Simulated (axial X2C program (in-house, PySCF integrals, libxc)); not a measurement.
## Run report: SgCl⁺, relativistic diatomic calculation

System: SgCl⁺, single determinant with M_S = 2 and |Λ| = 1.
Method: PBE0, spin-free X2C-1e, Sg dyall-cv3z, Cl dyall-av3z (cores contracted) (axial X2C program (in-house, PySCF integrals, libxc)).

## The input
```
{"zs": [106, 17], "q": 1, "bas": ["dyall-cv3z", "dyall-av3z"], "levels": ["PBE0", "HF", "r2SCAN0"], "cc": true, "r0": 2.42, "thr": -1.0, "nmax": 90, "npts": 10, "nst": 2, "ntry": 6}
```

The line is the task of a batch: nuclear charges, charge, bases, the levels to run, a first guess of the distance and further settings. This report covers PBE0 without spin-orbit coupling. The log is that of the reference distance 2.212 Å.

Launched within a batch (the task file carries these settings):
```bash
python <driver script> task.json out
```

## Log
```
spin-free X2C-1e  PBE0
basis functions 284  fitting functions 1249  grid points 5082
iter        total energy     max residual
   1     -40994.404263010     6.09e+00
   2     -40994.635026147     2.06e-02
   3     -40994.635029176     7.28e-03
   4     -40994.635211556     2.89e-03
   5     -40994.635217906     1.71e-03
   6     -40994.635218855     6.00e-04
   7     -40994.635219253     1.21e-04
   8     -40994.635219264     6.53e-05
   9     -40994.635219270     1.82e-05
converged
one-electron -56170.09568552  Coulomb 15413.12954275  exact exchange -164.04367534  xc functional -504.71822850  nuclear repulsion 431.09282734
```

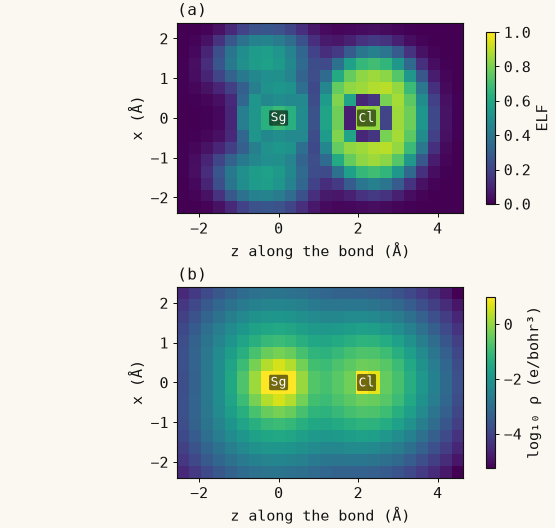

Fig. 1: (a) electron localisation function; (b) electron density on a logarithmic scale, in a plane that holds the axis, at 2.21 Å, on points 0.3 Å apart (one half computed, the other mirrored); the structure near the nuclei is finer than these points.

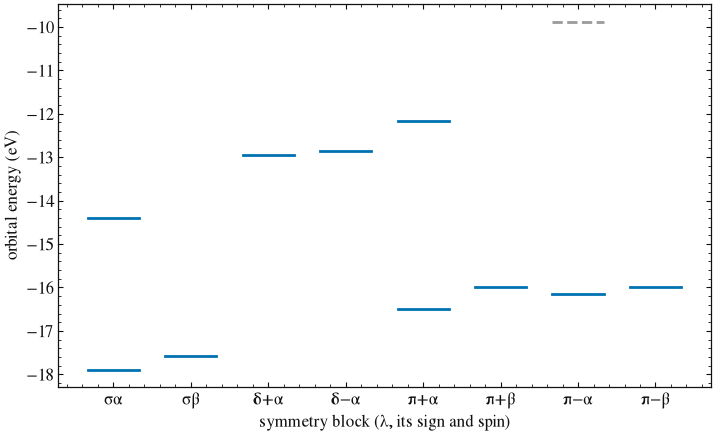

Fig. 2: Orbital energies near the frontier at 2.21 Å, filled (solid) and empty (dashed); a label such as π−α means λ = −1 and α spin. The highest filled orbital (π+α; 69 % Sg d, 17 % Cl p) lies at −12.16 eV, the lowest empty one (π−α; 72 % Sg d, 14 % Cl p) at −9.88 eV.

## Outcome

| quantity | value |
| --- | --- |
| outcome | not converged in a step after the SCF shown |
| largest ⟨S²⟩ along the curve | 6.02 |
| hardware | 1 thread of Arm Neoverse V2, 24 GiB of memory available, shared host |
| wall time | 1.2 s |
| peak memory | 0.83 GiB |

## Diagnosis

The SCF whose log is shown converged, but a later step did not. The run therefore gave no full result.
